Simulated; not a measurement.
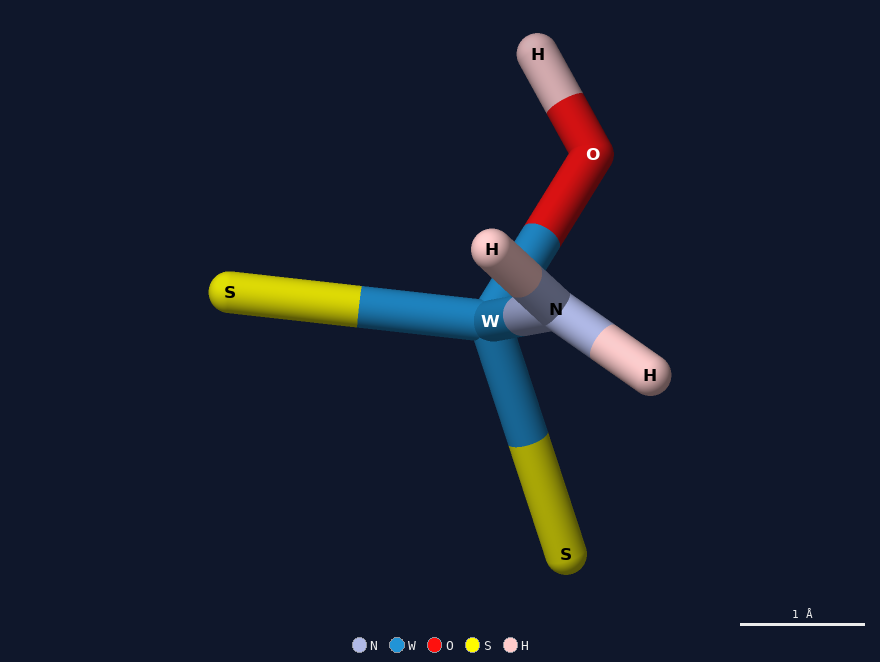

Starting geometry of the run.

Input:

```yaml
crystal:
  periodic: [false, false, false]
  atoms:
    - {symbol: N, position_ang: [-0.890546, 0.896865, 0.703776]}
    - {symbol: W, position_ang: [0.110992, -0.220384, -0.498359]}
    - {symbol: O, position_ang: [1.006707, -1.566973, 0.460717]}
    - {symbol: S, position_ang: [-1.269412, -1.135671, -1.834071]}
    - {symbol: S, position_ang: [1.510715, 1.016306, -1.514630]}
    - {symbol: H, position_ang: [-0.542909, 1.764665, 1.082905]}
    - {symbol: H, position_ang: [-1.865308, 0.751412, 0.919474]}
    - {symbol: H, position_ang: [1.939762, -1.506220, 0.680188]}
basis:
  gaussian: {orbitals: def2-SVP}
hamiltonian: {xc: {name: r2SCAN}, dispersion: d4}
md: {timestep: 0.5 fs, n_steps: 30, ensemble: nvt_nose_hoover, temperature: 300, initial_velocities: maxwell_boltzmann, seed: 976}
```

It was started with:

```sh
dft run in.yaml --threads 4 --pin off --events-out ev --progress --plain --max-ram 10444MiB
```

Output (its end):

```
mean field -27075.65371560 eV, -995.0119215111 hartree, gradient 1.6e-5 eV, S^2 0.000000; 1 other end points of the search recorded, 0 dependent functions left out
the calculation of the forces begins
reference -27075.65373779 eV, -995.0119223264 hartree; 32, 32 occupied and 79, 79 virtual orbitals, 1206 factors
md step    30: t =    15.00 fs  T =    98.0 K  F+E_penalty+E_count = -27075.71592191 eV  E_kin = 0.075974 eV  conserved = -27075.64054274 eV  (36 SCF iters, 7 dispersion substeps)
Total energy: -27075.71594410 eV, -995.0142083661 hartree
Atom 0 at    -0.925429     0.872235     0.652732 Å, force    -0.457341     0.693163     1.174690 eV/Å
Atom 1 at     0.104905    -0.221450    -0.497186 Å, force     1.926965    -0.824899    -0.259581 eV/Å
Atom 2 at     1.051449    -1.567215     0.493970 Å, force    -2.508797     1.049603    -0.653095 eV/Å
Atom 3 at    -1.287695    -1.133824    -1.822130 Å, force    -0.230715    -0.150587    -0.371697 eV/Å
Atom 4 at     1.552905     1.045885    -1.531167 Å, force    -0.659368    -0.468834     0.368685 eV/Å
Atom 5 at    -0.365888     1.491192     1.259430 Å, force    -0.492282    -0.000402    -0.191198 eV/Å
Atom 6 at    -1.924455     0.858009     0.911533 Å, force     0.634203    -0.003249    -0.212331 eV/Å
Atom 7 at     1.946185    -1.798263     0.625375 Å, force     1.787335    -0.294795     0.144528 eV/Å
Dipole moment:    -0.038173     0.115313     0.856181 e Å
```

Self-consistency was reached.

Timing: a run of the calculation behind this (8 atoms in its input) needed 1.8 min of wall time on 4 threads of Arm Neoverse V1. The host was shared with other jobs. The program was a development build.
